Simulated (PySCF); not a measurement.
# C7H10O: what the fields show

Input file:

```
{"job": {"kind": "nmr", "xc": "PBE0", "basis": "pcSseg-1"}, "charge": 0, "multiplicity": 1}
O      1.801305     1.403371     1.554640
C      1.692598     0.348724     0.995008
C      1.097283     0.136935    -0.373204
C      0.037611     1.201145    -0.704935
C     -1.284526     0.536499    -0.389914
C     -1.396339    -0.138229     0.944328
C     -1.063064    -0.942135    -0.276493
C      0.403617    -1.228124    -0.515070
H      2.081768    -0.582074     1.458739
H      1.951436     0.207217    -1.056063
H      0.074884     1.472621    -1.760976
H      0.206182     2.099692    -0.109483
H     -2.170559     0.951648    -0.846946
H     -2.382010    -0.251785     1.369664
H     -0.626492     0.034609     1.681116
H     -1.776942    -1.661932    -0.649332
H      0.804664    -1.958457     0.190663
H      0.539825    -1.623407    -1.523398
```

Launched as:

```sh
OMP_NUM_THREADS=1 python probes_run.py task.json out
```

Geometry: GFN2-xTB.

Method: PBE0/pcSseg-1, SCF density, gas phase, non-relativistic (PySCF 2.14.0).

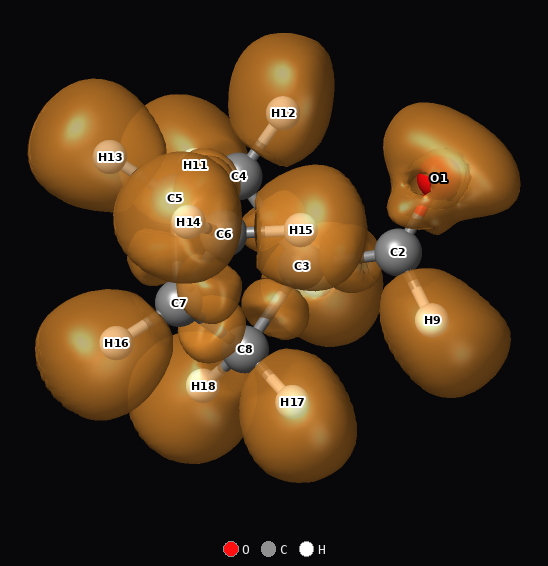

Figure 1. Isosurface of the electron localisation function at 0.75 (orange), seen at a tilt. Core shells and regions of very low density are left out.

Question: Where are the electrons localised?

Answer: The ELF exceeds this value in eight regions between bonded C–C atoms (shared pairs), ten regions around hydrogen nuclei and one region on O in which the atom's valence shell and bonds are merged. Along the contacts the grid gives the following. C–O (1.20 Å): the ELF peaks at about 0.85 between the atoms (a multiple bond). C–C (1.50 Å): the ELF peaks at about 0.90 between the atoms, as expected for a covalent bond.

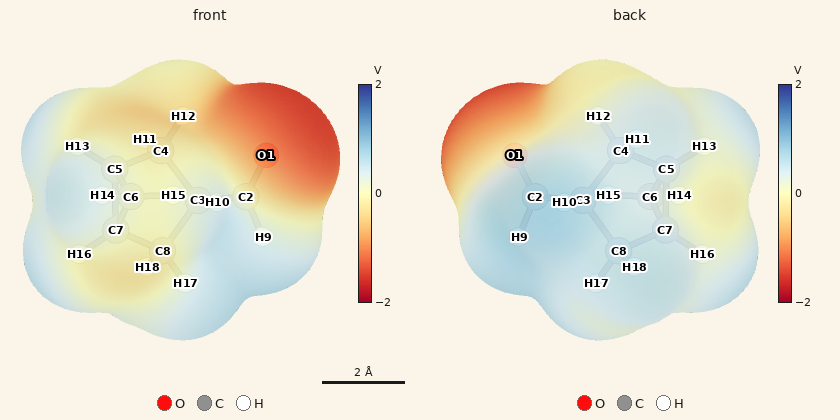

Figure 2. The electrostatic potential painted on the density surface at 0.001 e/bohr³, seen from the front and from behind; the colour scale runs from red (negative) to blue (positive).

Question: Describe the electrostatic potential map.

Answer: The most negative region (about −1.5 V) lies over O1, the most positive (about +0.8 V) over C2 and H10. O1 is a likely acceptor of a hydrogen bond.

Question: How polar is the molecule by this calculation?

Answer: Its dipole moment is 2.80 D.

The PBE0/pcSseg-1 NMR shielding run behind this (18 atoms in its input) needed 54 s on one thread of Arm Neoverse N1, with a peak memory of 0.84 GiB. The host was shared with other jobs.
